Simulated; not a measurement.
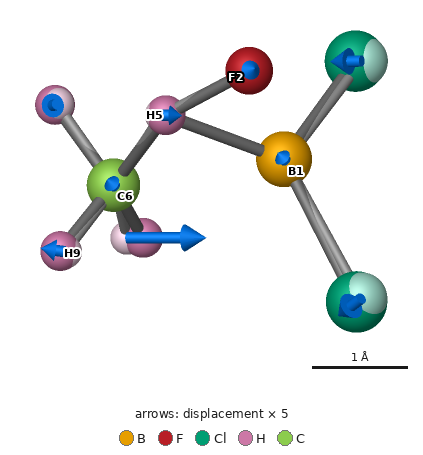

A constrained relaxation of CH4BCl2F. The starting structure is drawn faded, the final one solid; blue arrows show the displacements, magnified 5 times. The two geometries are superimposed by the best rigid fit.

Style: ball-and-stick. Shown at a tilt.

The reaction that was planned forms B1–C6, F2–H5 and breaks B1–F2, H5–C6 (atoms numbered from 1 in input order).

The calculation used RKS PBE0-D4/def2-SVP.

The input:
```yaml
crystal:
  periodic: [false, false, false]
  atoms:
    - {symbol: B, position_ang: [0.029200, 0.731900, -0.564700]}
    - {symbol: F, position_ang: [1.453200, -0.026800, -1.049700]}
    - {symbol: Cl, position_ang: [-1.075900, 0.685800, -1.930800]}
    - {symbol: Cl, position_ang: [0.479500, 2.260400, 0.176600]}
    - {symbol: H, position_ang: [0.806800, -0.558300, -0.184200]}
    - {symbol: C, position_ang: [-0.297300, -0.612800, 0.670200]}
    - {symbol: H, position_ang: [-1.178400, -0.171800, 1.134700]}
    - {symbol: H, position_ang: [0.411200, -0.743200, 1.490200]}
    - {symbol: H, position_ang: [-0.628400, -1.565200, 0.257500]}
basis:
  gaussian: {orbitals: def2-SVP}
hamiltonian: {xc: pbe0, dispersion: d4}
relax: {f_tol: 0.08, max_steps: 120, escape_saddle: false, constraints: [{distance: [0, 5]}, {distance: [1, 4]}, {distance: [0, 1]}, {distance: [4, 5]}]}
```

Question: Which element moves most?

Answer: Hydrogen: up to 0.18 Å, against 0.09 Å for chlorine.

Question: What happened in the run?

Answer: H7 moves most after the best rigid fit: 0.18 Å. Largest moves by element: H 0.18 Å, Cl 0.09 Å, F 0.04 Å, C 0.03 Å, B 0.03 Å. Some distances before and after: B1–H5 1.554 → 1.491 Å, C6–H7 1.089 → 1.099 Å, B1–Cl3 1.758 → 1.763 Å. Among the angles between lasting bonds that change: H5–C6–H7 152.2° → 140.2°, H5–C6–H8 87.2° → 92.9°, H5–C6–H9 92.4° → 95.3°. The optimiser took 5 steps. The run took roughly 18 core-seconds on a shared host.
